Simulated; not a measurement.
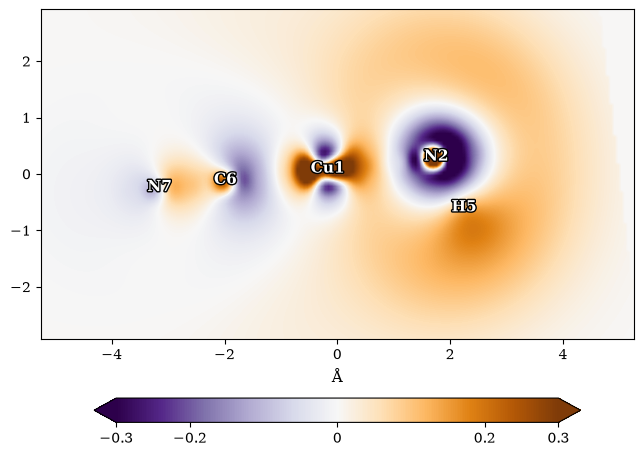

Figure 1: CH$_{3}$CuN$_{2}$. One frontier orbital on the plane of atoms Cu1, N2 and H5 (values in Å⁻³ᐟ²; the overall sign is arbitrary).

Geometry: r2SCAN-D4/def2-SVP.

Theory: RKS PBE0-D4/def2-TZVP.

```xyz
7

Cu    0.0014    0.0057   -0.5866
N    -0.0026   -0.0139    1.3524
H    -0.1889    0.9110    1.7501
H     0.8938   -0.3217    1.7398
H    -0.7152   -0.6429    1.7332
C     0.0048    0.0246   -2.4091
N     0.0068    0.0371   -3.5799
```

> Which orbital is it: HOMO or LUMO?

The LUMO, at −1.04 eV. By Hirshfeld shares it lies mainly on Cu1 (about 30 %), N2 (about 15 %), H3 (about 15 %), H4 (about 15 %) and H5 (about 15 %).

Cost: the PBE0-D4/def2-TZVP single point behind this (7 atoms in its input) took 1.4 s of wall time on 4 threads of Arm Neoverse V2. The host was shared with other jobs. The program was a development build.
